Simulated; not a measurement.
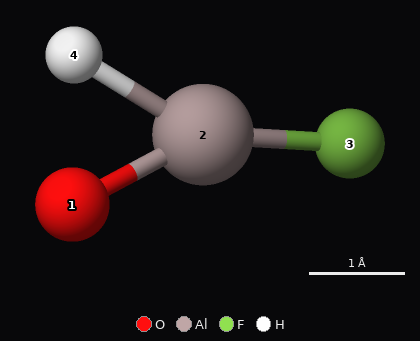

Fig. 1: The starting structure (ball-and-stick view, seen at a tilt; atoms are numbered from 1 in the order of the input). Sticks mark near contacts.

## Molecular dynamics, with input and output: AlHOF (part 1 of 3)

The run: molecular dynamics of AlHOF, multiplicity 2. Method and program: UKS B3LYP-D4/def2-SVP.

It belongs to a series of runs on one base structure; here: dynamics from the highest image of the converged band. Figures and captions count atoms from 1; the log counts them from 0 in places.

Output:
```
Engine: dft, x86_64-unknown-linux-gnu
Functional definition: B3LYP
  parameter a0 = 0.2
  parameter ax = 0.72
  parameter ac = 0.81
  exchange = (1 - a0 - ax)*slater_x + ax*b88_x + a0*exact_x
  correlation = (1 - ac)*vwn_rpa_c + ac*lyp_c
497 factors; integrals over basis functions are off by at most 3.4e-4 eV
mean field evaluation 1: about -11362.2348 eV, gradient 4.8e1 eV
mean field evaluation 2: about -11260.7488 eV, gradient 1.3e2 eV
mean field evaluation 4: about -11371.0034 eV, gradient 1.1e1 eV
mean field evaluation 8: about -11371.4571 eV, gradient 3.1e-1 eV
mean field evaluation 16: about -11371.4585 eV, gradient 2.4e-4 eV
mean field -11371.45849018 eV, -417.8933916626 hartree, gradient 5.3e-5 eV, S^2 0.755478; 0 other end points of the search recorded, 0 dependent functions left out
the calculation of the forces begins
reference -11371.45870076 eV, -417.8933994013 hartree; 16, 15 occupied and 35, 36 virtual orbitals, 497 factors
md step     0: t =     0.00 fs  T =   100.0 K  F+E_penalty+E_count = -11371.52939489 eV  E_kin = 0.025852 eV  conserved = -11371.50354289 eV  (31 SCF iters)
these checks for a lower state are left out or cut short: starts, cluster_reference, orbital_swaps, neighbouring_geometries, increment
497 factors; integrals over basis functions are off by at most 3.4e-4 eV
mean field -11371.45811135 eV, -417.8933777408 hartree, gradient 1.5e-5 eV, S^2 0.755442; 0 other end points of the search recorded, 0 dependent functions left out
the calculation of the forces begins
reference -11371.45832191 eV, -417.8933854788 hartree; 16, 15 occupied and 35, 36 virtual orbitals, 497 factors
md step     1: t =     0.50 fs  T =    99.0 K  F+E_penalty+E_count = -11371.52912893 eV  E_kin = 0.025588 eV  conserved = -11371.50354130 eV  (30 SCF iters)
[... from here on the SCF iterations and repeated set-up lines of each step are left out, up to the last step ...]
md step     2: t =     1.00 fs  T =    96.0 K  F+E_penalty+E_count = -11371.52835059 eV  E_kin = 0.024813 eV  conserved = -11371.50353726 eV  (30 SCF iters)
md step     3: t =     1.50 fs  T =    91.3 K  F+E_penalty+E_count = -11371.52712279 eV  E_kin = 0.023592 eV  conserved = -11371.50353126 eV  (30 SCF iters)
md step     4: t =     2.00 fs  T =    85.2 K  F+E_penalty+E_count = -11371.52553914 eV  E_kin = 0.022015 eV  conserved = -11371.50352403 eV  (29 SCF iters)
md step     5: t =     2.50 fs  T =    78.1 K  F+E_penalty+E_count = -11371.52371405 eV  E_kin = 0.020198 eV  conserved = -11371.50351615 eV  (30 SCF iters)
md step     6: t =     3.00 fs  T =    70.6 K  F+E_penalty+E_count = -11371.52177268 eV  E_kin = 0.018264 eV  conserved = -11371.50350828 eV  (29 SCF iters)
md step     7: t =     3.50 fs  T =    63.2 K  F+E_penalty+E_count = -11371.51984050 eV  E_kin = 0.016340 eV  conserved = -11371.50350100 eV  (28 SCF iters)
md step     8: t =     4.00 fs  T =    56.2 K  F+E_penalty+E_count = -11371.51803384 eV  E_kin = 0.014539 eV  conserved = -11371.50349480 eV  (28 SCF iters)
md step     9: t =     4.50 fs  T =    50.1 K  F+E_penalty+E_count = -11371.51645173 eV  E_kin = 0.012962 eV  conserved = -11371.50349010 eV  (28 SCF iters)
md step    10: t =     5.00 fs  T =    45.2 K  F+E_penalty+E_count = -11371.51516970 eV  E_kin = 0.011682 eV  conserved = -11371.50348735 eV  (25 SCF iters)
md step    11: t =     5.50 fs  T =    41.6 K  F+E_penalty+E_count = -11371.51423488 eV  E_kin = 0.010748 eV  conserved = -11371.50348638 eV  (25 SCF iters)
md step    12: t =     6.00 fs  T =    39.4 K  F+E_penalty+E_count = -11371.51366460 eV  E_kin = 0.010177 eV  conserved = -11371.50348723 eV  (25 SCF iters)
md step    13: t =     6.50 fs  T =    38.5 K  F+E_penalty+E_count = -11371.51344638 eV  E_kin = 0.009957 eV  conserved = -11371.50348978 eV  (26 SCF iters)
md step    14: t =     7.00 fs  T =    38.9 K  F+E_penalty+E_count = -11371.51354040 eV  E_kin = 0.010047 eV  conserved = -11371.50349375 eV  (25 SCF iters)
md step    15: t =     7.50 fs  T =    40.2 K  F+E_penalty+E_count = -11371.51388435 eV  E_kin = 0.010386 eV  conserved = -11371.50349854 eV  (25 SCF iters)
md step    16: t =     8.00 fs  T =    42.2 K  F+E_penalty+E_count = -11371.51440123 eV  E_kin = 0.010897 eV  conserved = -11371.50350393 eV  (25 SCF iters)
md step    17: t =     8.50 fs  T =    44.5 K  F+E_penalty+E_count = -11371.51500726 eV  E_kin = 0.011498 eV  conserved = -11371.50350907 eV  (28 SCF iters)
md step    18: t =     9.00 fs  T =    46.8 K  F+E_penalty+E_count = -11371.51562282 eV  E_kin = 0.012110 eV  conserved = -11371.50351326 eV  (29 SCF iters)
md step    19: t =     9.50 fs  T =    49.0 K  F+E_penalty+E_count = -11371.51618310 eV  E_kin = 0.012667 eV  conserved = -11371.50351590 eV  (28 SCF iters)
md step    20: t =    10.00 fs  T =    50.8 K  F+E_penalty+E_count = -11371.51664838 eV  E_kin = 0.013132 eV  conserved = -11371.50351634 eV  (28 SCF iters)
md step    21: t =    10.50 fs  T =    52.2 K  F+E_penalty+E_count = -11371.51701301 eV  E_kin = 0.013499 eV  conserved = -11371.50351436 eV  (28 SCF iters)
md step    22: t =    11.00 fs  T =    53.4 K  F+E_penalty+E_count = -11371.51731083 eV  E_kin = 0.013801 eV  conserved = -11371.50350974 eV  (31 SCF iters)
md step    23: t =    11.50 fs  T =    54.6 K  F+E_penalty+E_count = -11371.51761732 eV  E_kin = 0.014115 eV  conserved = -11371.50350266 eV  (29 SCF iters)
md step    24: t =    12.00 fs  T =    56.3 K  F+E_penalty+E_count = -11371.51804679 eV  E_kin = 0.014553 eV  conserved = -11371.50349376 eV  (29 SCF iters)
md step    25: t =    12.50 fs  T =    59.0 K  F+E_penalty+E_count = -11371.51874396 eV  E_kin = 0.015260 eV  conserved = -11371.50348348 eV  (29 SCF iters)
md step    26: t =    13.00 fs  T =    63.4 K  F+E_penalty+E_count = -11371.51987297 eV  E_kin = 0.016400 eV  conserved = -11371.50347297 eV  (30 SCF iters)
md step    27: t =    13.50 fs  T =    70.2 K  F+E_penalty+E_count = -11371.52160165 eV  E_kin = 0.018138 eV  conserved = -11371.50346324 eV  (30 SCF iters)
md step    28: t =    14.00 fs  T =    79.8 K  F+E_penalty+E_count = -11371.52408594 eV  E_kin = 0.020631 eV  conserved = -11371.50345530 eV  (30 SCF iters)
md step    29: t =    14.50 fs  T =    92.9 K  F+E_penalty+E_count = -11371.52745530 eV  E_kin = 0.024006 eV  conserved = -11371.50344974 eV  (29 SCF iters)
md step    30: t =    15.00 fs  T =   109.7 K  F+E_penalty+E_count = -11371.53180234 eV  E_kin = 0.028355 eV  conserved = -11371.50344701 eV  (29 SCF iters)
md step    31: t =    15.50 fs  T =   130.5 K  F+E_penalty+E_count = -11371.53717722 eV  E_kin = 0.033730 eV  conserved = -11371.50344710 eV  (30 SCF iters)
md step    32: t =    16.00 fs  T =   155.3 K  F+E_penalty+E_count = -11371.54358841 eV  E_kin = 0.040139 eV  conserved = -11371.50344964 eV  (30 SCF iters)
md step    33: t =    16.50 fs  T =   184.0 K  F+E_penalty+E_count = -11371.55100906 eV  E_kin = 0.047555 eV  conserved = -11371.50345398 eV  (30 SCF iters)
md step    34: t =    17.00 fs  T =   216.3 K  F+E_penalty+E_count = -11371.55938763 eV  E_kin = 0.055928 eV  conserved = -11371.50345935 eV  (30 SCF iters)
md step    35: t =    17.50 fs  T =   252.2 K  F+E_penalty+E_count = -11371.56866081 eV  E_kin = 0.065196 eV  conserved = -11371.50346496 eV  (35 SCF iters)
md step    36: t =    18.00 fs  T =   291.3 K  F+E_penalty+E_count = -11371.57876649 eV  E_kin = 0.075296 eV  conserved = -11371.50347014 eV  (36 SCF iters)
md step    37: t =    18.50 fs  T =   333.4 K  F+E_penalty+E_count = -11371.58965496 eV  E_kin = 0.086181 eV  conserved = -11371.50347437 eV  (35 SCF iters)
md step    38: t =    19.00 fs  T =   378.4 K  F+E_penalty+E_count = -11371.60129691 eV  E_kin = 0.097820 eV  conserved = -11371.50347739 eV  (36 SCF iters)
md step    39: t =    19.50 fs  T =   426.3 K  F+E_penalty+E_count = -11371.61368760 eV  E_kin = 0.110208 eV  conserved = -11371.50347917 eV  (36 SCF iters)
md step    40: t =    20.00 fs  T =   477.2 K  F+E_penalty+E_count = -11371.62684731 eV  E_kin = 0.123367 eV  conserved = -11371.50348000 eV  (36 SCF iters)
md step    41: t =    20.50 fs  T =   531.2 K  F+E_penalty+E_count = -11371.64081761 eV  E_kin = 0.137338 eV  conserved = -11371.50348002 eV  (37 SCF iters, 3 dispersion substeps)
md step    42: t =    21.00 fs  T =   588.6 K  F+E_penalty+E_count = -11371.65565643 eV  E_kin = 0.152177 eV  conserved = -11371.50347971 eV  (45 SCF iters, 3 dispersion substeps)
md step    43: t =    21.50 fs  T =   649.7 K  F+E_penalty+E_count = -11371.67142990 eV  E_kin = 0.167950 eV  conserved = -11371.50347953 eV  (36 SCF iters, 3 dispersion substeps)
md step    44: t =    22.00 fs  T =   714.5 K  F+E_penalty+E_count = -11371.68820430 eV  E_kin = 0.184724 eV  conserved = -11371.50347993 eV  (36 SCF iters, 3 dispersion substeps)
md step    45: t =    22.50 fs  T =   783.5 K  F+E_penalty+E_count = -11371.70603772 eV  E_kin = 0.202556 eV  conserved = -11371.50348137 eV  (36 SCF iters, 3 dispersion substeps)
md step    46: t =    23.00 fs  T =   856.8 K  F+E_penalty+E_count = -11371.72497178 eV  E_kin = 0.221487 eV  conserved = -11371.50348430 eV  (36 SCF iters, 3 dispersion substeps)
md step    47: t =    23.50 fs  T =   934.3 K  F+E_penalty+E_count = -11371.74502362 eV  E_kin = 0.241534 eV  conserved = -11371.50348914 eV  (36 SCF iters, 3 dispersion substeps)
md step    48: t =    24.00 fs  T =  1016.1 K  F+E_penalty+E_count = -11371.76617858 eV  E_kin = 0.262682 eV  conserved = -11371.50349632 eV  (38 SCF iters, 3 dispersion substeps)
md step    49: t =    24.50 fs  T =  1102.0 K  F+E_penalty+E_count = -11371.78838361 eV  E_kin = 0.284878 eV  conserved = -11371.50350595 eV  (38 SCF iters, 3 dispersion substeps)
md step    50: t =    25.00 fs  T =  1191.5 K  F+E_penalty+E_count = -11371.81154288 eV  E_kin = 0.308025 eV  conserved = -11371.50351831 eV  (37 SCF iters, 3 dispersion substeps)
md step    51: t =    25.50 fs  T =  1284.2 K  F+E_penalty+E_count = -11371.83551372 eV  E_kin = 0.331980 eV  conserved = -11371.50353352 eV  (39 SCF iters, 3 dispersion substeps)
md step    52: t =    26.00 fs  T =  1379.2 K  F+E_penalty+E_count = -11371.86010445 eV  E_kin = 0.356553 eV  conserved = -11371.50355161 eV  (38 SCF iters, 3 dispersion substeps)
md step    53: t =    26.50 fs  T =  1475.7 K  F+E_penalty+E_count = -11371.88507390 eV  E_kin = 0.381501 eV  conserved = -11371.50357242 eV  (39 SCF iters, 3 dispersion substeps)
md step    54: t =    27.00 fs  T =  1572.6 K  F+E_penalty+E_count = -11371.91013349 eV  E_kin = 0.406538 eV  conserved = -11371.50359561 eV  (38 SCF iters, 3 dispersion substeps)
md step    55: t =    27.50 fs  T =  1668.5 K  F+E_penalty+E_count = -11371.93495236 eV  E_kin = 0.431332 eV  conserved = -11371.50362068 eV  (39 SCF iters, 3 dispersion substeps)
md step    56: t =    28.00 fs  T =  1762.0 K  F+E_penalty+E_count = -11371.95916523 eV  E_kin = 0.455518 eV  conserved = -11371.50364684 eV  (37 SCF iters, 3 dispersion substeps)
md step    57: t =    28.50 fs  T =  1851.7 K  F+E_penalty+E_count = -11371.98238340 eV  E_kin = 0.478710 eV  conserved = -11371.50367344 eV  (38 SCF iters, 3 dispersion substeps)
md step    58: t =    29.00 fs  T =  1936.0 K  F+E_penalty+E_count = -11372.00420705 eV  E_kin = 0.500508 eV  conserved = -11371.50369952 eV  (40 SCF iters, 3 dispersion substeps)
md step    59: t =    29.50 fs  T =  2013.4 K  F+E_penalty+E_count = -11372.02424032 eV  E_kin = 0.520516 eV  conserved = -11371.50372396 eV  (39 SCF iters, 3 dispersion substeps)
md step    60: t =    30.00 fs  T =  2082.5 K  F+E_penalty+E_count = -11372.04210768 eV  E_kin = 0.538362 eV  conserved = -11371.50374582 eV  (39 SCF iters, 3 dispersion substeps)
md step    61: t =    30.50 fs  T =  2141.8 K  F+E_penalty+E_count = -11372.05746957 eV  E_kin = 0.553705 eV  conserved = -11371.50376435 eV  (40 SCF iters, 3 dispersion substeps)
md step    62: t =    31.00 fs  T =  2190.4 K  F+E_penalty+E_count = -11372.07003578 eV  E_kin = 0.566257 eV  conserved = -11371.50377892 eV  (40 SCF iters, 3 dispersion substeps)
md step    63: t =    31.50 fs  T =  2227.2 K  F+E_penalty+E_count = -11372.07957603 eV  E_kin = 0.575787 eV  conserved = -11371.50378910 eV  (52 SCF iters, 3 dispersion substeps)
md step    64: t =    32.00 fs  T =  2251.8 K  F+E_penalty+E_count = -11372.08592734 eV  E_kin = 0.582133 eV  conserved = -11371.50379473 eV  (42 SCF iters, 3 dispersion substeps)
md step    65: t =    32.50 fs  T =  2263.7 K  F+E_penalty+E_count = -11372.08899746 eV  E_kin = 0.585201 eV  conserved = -11371.50379606 eV  (69 SCF iters, 3 dispersion substeps)
md step    66: t =    33.00 fs  T =  2262.8 K  F+E_penalty+E_count = -11372.08876376 eV  E_kin = 0.584970 eV  conserved = -11371.50379334 eV  (51 SCF iters, 3 dispersion substeps)
md step    67: t =    33.50 fs  T =  2249.3 K  F+E_penalty+E_count = -11372.08526970 eV  E_kin = 0.581483 eV  conserved = -11371.50378698 eV  (51 SCF iters, 3 dispersion substeps)
md step    68: t =    34.00 fs  T =  2223.6 K  F+E_penalty+E_count = -11372.07862012 eV  E_kin = 0.574843 eV  conserved = -11371.50377741 eV  (44 SCF iters, 3 dispersion substeps)
md step    69: t =    34.50 fs  T =  2186.3 K  F+E_penalty+E_count = -11372.06897604 eV  E_kin = 0.565211 eV  conserved = -11371.50376465 eV  (45 SCF iters, 3 dispersion substeps)
md step    70: t =    35.00 fs  T =  2138.3 K  F+E_penalty+E_count = -11372.05655140 eV  E_kin = 0.552802 eV  conserved = -11371.50374899 eV  (45 SCF iters, 3 dispersion substeps)
md step    71: t =    35.50 fs  T =  2080.6 K  F+E_penalty+E_count = -11372.04160979 eV  E_kin = 0.537879 eV  conserved = -11371.50373046 eV  (45 SCF iters, 3 dispersion substeps)
md step    72: t =    36.00 fs  T =  2014.4 K  F+E_penalty+E_count = -11372.02446298 eV  E_kin = 0.520754 eV  conserved = -11371.50370907 eV  (46 SCF iters, 3 dispersion substeps)
md step    73: t =    36.50 fs  T =  1941.0 K  F+E_penalty+E_count = -11372.00546923 eV  E_kin = 0.501784 eV  conserved = -11371.50368485 eV  (58 SCF iters, 3 dispersion substeps)
md step    74: t =    37.00 fs  T =  1862.0 K  F+E_penalty+E_count = -11371.98503077 eV  E_kin = 0.481373 eV  conserved = -11371.50365822 eV  (58 SCF iters, 3 dispersion substeps)
md step    75: t =    37.50 fs  T =  1779.2 K  F+E_penalty+E_count = -11371.96358830 eV  E_kin = 0.459959 eV  conserved = -11371.50362950 eV  (48 SCF iters, 3 dispersion substeps)
md step    76: t =    38.00 fs  T =  1694.3 K  F+E_penalty+E_count = -11371.94161397 eV  E_kin = 0.438015 eV  conserved = -11371.50359926 eV  (58 SCF iters, 3 dispersion substeps)
md step    77: t =    38.50 fs  T =  1609.3 K  F+E_penalty+E_count = -11371.91960107 eV  E_kin = 0.416033 eV  conserved = -11371.50356826 eV  (58 SCF iters, 3 dispersion substeps)
md step    78: t =    39.00 fs  T =  1526.0 K  F+E_penalty+E_count = -11371.89805169 eV  E_kin = 0.394514 eV  conserved = -11371.50353748 eV  (55 SCF iters, 3 dispersion substeps)
md step    79: t =    39.50 fs  T =  1446.5 K  F+E_penalty+E_count = -11371.87746241 eV  E_kin = 0.373955 eV  conserved = -11371.50350778 eV  (58 SCF iters, 3 dispersion substeps)
md step    80: t =    40.00 fs  T =  1372.5 K  F+E_penalty+E_count = -11371.85831007 eV  E_kin = 0.354830 eV  conserved = -11371.50348005 eV  (59 SCF iters, 3 dispersion substeps)
md step    81: t =    40.50 fs  T =  1305.8 K  F+E_penalty+E_count = -11371.84103760 eV  E_kin = 0.337583 eV  conserved = -11371.50345488 eV  (51 SCF iters, 3 dispersion substeps)
md step    82: t =    41.00 fs  T =  1247.9 K  F+E_penalty+E_count = -11371.82604222 eV  E_kin = 0.322609 eV  conserved = -11371.50343323 eV  (50 SCF iters, 3 dispersion substeps)
md step    83: t =    41.50 fs  T =  1200.1 K  F+E_penalty+E_count = -11371.81366447 eV  E_kin = 0.310249 eV  conserved = -11371.50341578 eV  (87 SCF iters, 3 dispersion substeps)
md step    84: t =    42.00 fs  T =  1163.5 K  F+E_penalty+E_count = -11371.80418018 eV  E_kin = 0.300778 eV  conserved = -11371.50340260 eV  (49 SCF iters, 3 dispersion substeps)
md step    85: t =    42.50 fs  T =  1138.8 K  F+E_penalty+E_count = -11371.79779645 eV  E_kin = 0.294403 eV  conserved = -11371.50339364 eV  (51 SCF iters, 3 dispersion substeps)
md step    86: t =    43.00 fs  T =  1126.7 K  F+E_penalty+E_count = -11371.79465096 eV  E_kin = 0.291262 eV  conserved = -11371.50338932 eV  (91 SCF iters, 3 dispersion substeps)
md step    87: t =    43.50 fs  T =  1127.3 K  F+E_penalty+E_count = -11371.79481264 eV  E_kin = 0.291424 eV  conserved = -11371.50338903 eV  (89 SCF iters, 3 dispersion substeps)
md step    88: t =    44.00 fs  T =  1140.7 K  F+E_penalty+E_count = -11371.79828822 eV  E_kin = 0.294896 eV  conserved = -11371.50339223 eV  (91 SCF iters, 3 dispersion substeps)
md step    89: t =    44.50 fs  T =  1166.8 K  F+E_penalty+E_count = -11371.80503022 eV  E_kin = 0.301632 eV  conserved = -11371.50339830 eV  (89 SCF iters, 3 dispersion substeps)
md step    90: t =    45.00 fs  T =  1205.1 K  F+E_penalty+E_count = -11371.81494720 eV  E_kin = 0.311541 eV  conserved = -11371.50340642 eV  (91 SCF iters, 3 dispersion substeps)
md step    91: t =    45.50 fs  T =  1255.2 K  F+E_penalty+E_count = -11371.82791515 eV  E_kin = 0.324499 eV  conserved = -11371.50341593 eV  (88 SCF iters, 3 dispersion substeps)
md step    92: t =    46.00 fs  T =  1316.6 K  F+E_penalty+E_count = -11371.84378775 eV  E_kin = 0.340362 eV  conserved = -11371.50342607 eV  (89 SCF iters, 3 dispersion substeps)
md step    93: t =    46.50 fs  T =  1388.6 K  F+E_penalty+E_count = -11371.86240508 eV  E_kin = 0.358968 eV  conserved = -11371.50343694 eV  (89 SCF iters, 3 dispersion substeps)
md step    94: t =    47.00 fs  T =  1470.5 K  F+E_penalty+E_count = -11371.88359592 eV  E_kin = 0.380148 eV  conserved = -11371.50344838 eV  (88 SCF iters, 3 dispersion substeps)
md step    95: t =    47.50 fs  T =  1561.6 K  F+E_penalty+E_count = -11371.90717632 eV  E_kin = 0.403715 eV  conserved = -11371.50346110 eV  (89 SCF iters, 3 dispersion substeps)
md step    96: t =    48.00 fs  T =  1661.2 K  F+E_penalty+E_count = -11371.93294016 eV  E_kin = 0.429464 eV  conserved = -11371.50347612 eV  (59 SCF iters, 3 dispersion substeps)
md step    97: t =    48.50 fs  T =  1768.3 K  F+E_penalty+E_count = -11371.96064443 eV  E_kin = 0.457150 eV  conserved = -11371.50349420 eV  (58 SCF iters, 3 dispersion substeps)
md step    98: t =    49.00 fs  T =  1881.8 K  F+E_penalty+E_count = -11371.98999341 eV  E_kin = 0.486477 eV  conserved = -11371.50351682 eV  (60 SCF iters, 3 dispersion substeps)
md step    99: t =    49.50 fs  T =  2000.1 K  F+E_penalty+E_count = -11372.02062189 eV  E_kin = 0.517078 eV  conserved = -11371.50354424 eV  (58 SCF iters, 3 dispersion substeps)
md step   100: t =    50.00 fs  T =  2121.7 K  F+E_penalty+E_count = -11372.05208780 eV  E_kin = 0.548511 eV  conserved = -11371.50357666 eV  (59 SCF iters, 3 dispersion substeps)
md step   101: t =    50.50 fs  T =  2244.5 K  F+E_penalty+E_count = -11372.08387365 eV  E_kin = 0.580260 eV  conserved = -11371.50361318 eV  (58 SCF iters, 3 dispersion substeps)
md step   102: t =    51.00 fs  T =  2366.4 K  F+E_penalty+E_count = -11372.11540267 eV  E_kin = 0.611750 eV  conserved = -11371.50365228 eV  (60 SCF iters, 3 dispersion substeps)
md step   103: t =    51.50 fs  T =  2484.8 K  F+E_penalty+E_count = -11372.14606648 eV  E_kin = 0.642376 eV  conserved = -11371.50369093 eV  (56 SCF iters, 3 dispersion substeps)
md step   104: t =    52.00 fs  T =  2597.6 K  F+E_penalty+E_count = -11372.17526593 eV  E_kin = 0.671539 eV  conserved = -11371.50372727 eV  (87 SCF iters, 3 dispersion substeps)
md step   105: t =    52.50 fs  T =  2702.7 K  F+E_penalty+E_count = -11372.20245051 eV  E_kin = 0.698692 eV  conserved = -11371.50375804 eV  (86 SCF iters, 3 dispersion substeps)
md step   106: t =    53.00 fs  T =  2798.2 K  F+E_penalty+E_count = -11372.22716039 eV  E_kin = 0.723379 eV  conserved = -11371.50378124 eV  (55 SCF iters, 3 dispersion substeps)
md step   107: t =    53.50 fs  T =  2882.8 K  F+E_penalty+E_count = -11372.24905661 eV  E_kin = 0.745260 eV  conserved = -11371.50379616 eV  (56 SCF iters, 3 dispersion substeps)
md step   108: t =    54.00 fs  T =  2955.8 K  F+E_penalty+E_count = -11372.26793700 eV  E_kin = 0.764135 eV  conserved = -11371.50380205 eV  (51 SCF iters, 3 dispersion substeps)
md step   109: t =    54.50 fs  T =  3016.9 K  F+E_penalty+E_count = -11372.28374059 eV  E_kin = 0.779941 eV  conserved = -11371.50379976 eV  (54 SCF iters, 3 dispersion substeps)
md step   110: t =    55.00 fs  T =  3066.5 K  F+E_penalty+E_count = -11372.29653548 eV  E_kin = 0.792745 eV  conserved = -11371.50379059 eV  (54 SCF iters, 3 dispersion substeps)
```

Timing: the B3LYP-D4/def2-SVP dynamics run behind this (4 atoms in its input) took 5.3 min of wall time on one thread of AMD EPYC 7B13 (Zen 3), with a peak memory of 0.13 GiB. Launch command: `dft run input.yaml --threads 1 --pin off --max-ram 2048MiB --backend cpu --events-out ev --progress --plain --runs-dir out`. The host was shared with other jobs. The program was a development build.
